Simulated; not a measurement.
# Structure: Honeycomb SiC 4 layers

Honeycomb SiC 4 layers; a = 3.151 Å in the plane. The picture shows the structure after relaxing cell and atoms with PBE with D3(BJ) dispersion.

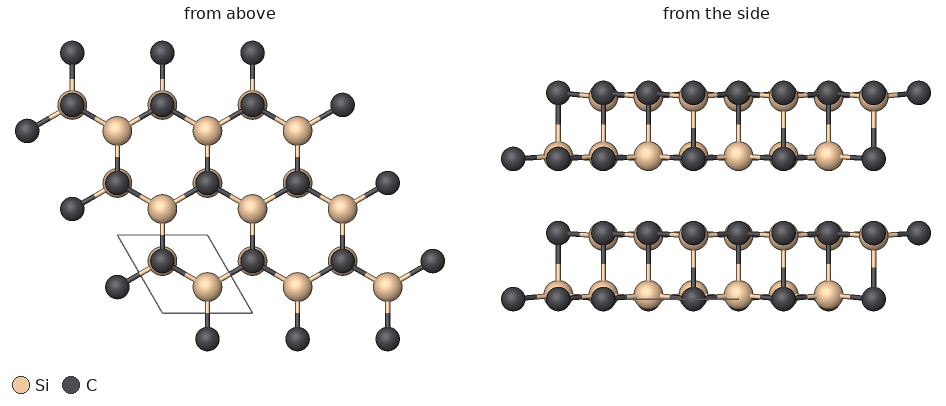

Two layers lie on one another. The gap between them, from the highest nuclei of one to the lowest of the next, measures 2.59 Å, and no bonds cross it. The closest atoms on its two sides are 2.69 Å apart. Each Si has four C neighbours, 1.82–2.21 Å away.

Run time: 4.9 min on 2 threads of Arm Neoverse N1, shared host (cell relaxation, PBE-D3(BJ), SiC, 8 atoms, k-mesh 12×12×1, cutoff 420 eV).
